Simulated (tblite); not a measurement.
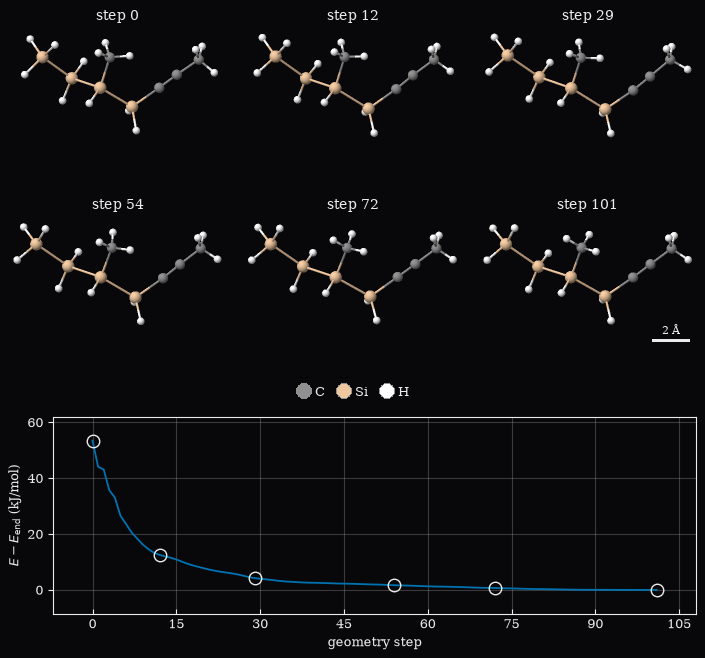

Frames of a relaxation of C$_{4}$H$_{14}$Si$_{4}$, marked on the history of the run. Style: ball-and-stick. Shown at a tilt.

Level of theory: GFN2-xTB geometry optimisation, gas phase (tblite 0.8.0). 

Q: Describe the path.

A: The largest moves after the best rigid fit, 0.78 Å, are those of H atoms. By element the largest moves are H 0.78 Å, Si 0.37 Å, C 0.22 Å. Among the contacts that change: Si–Si 2.231 → 2.332 Å, Si–Si 2.235 → 2.314 Å, Si–Si 2.256 → 2.329 Å, C–Si 1.872 → 1.910 Å. Among the angles between lasting bonds that change: Si–Si–Si 105.7° → 118.2°, H–Si–H 112.4° → 102.7°, Si–Si–Si 109.5° → 118.3°. Groups turn about C–Si by about 35°. Over 101 geometry steps the energy falls by 53.4 kJ/mol. The run took 1.3 s on 1 thread of Arm Neoverse V1, with other jobs on the host. From step 0 to 12: an H atom moves most (0.22 Å), energy −40.9 kJ/mol. From step 12 to 29: an H atom moves most (0.25 Å), energy −8.29 kJ/mol. From step 29 to 54: an H atom moves most (0.23 Å), energy −2.53 kJ/mol. From step 54 to 72: H atoms move most (0.24 Å), energy −1.01 kJ/mol. From step 72 to 101: an H atom moves most (0.23 Å), energy −0.69 kJ/mol.
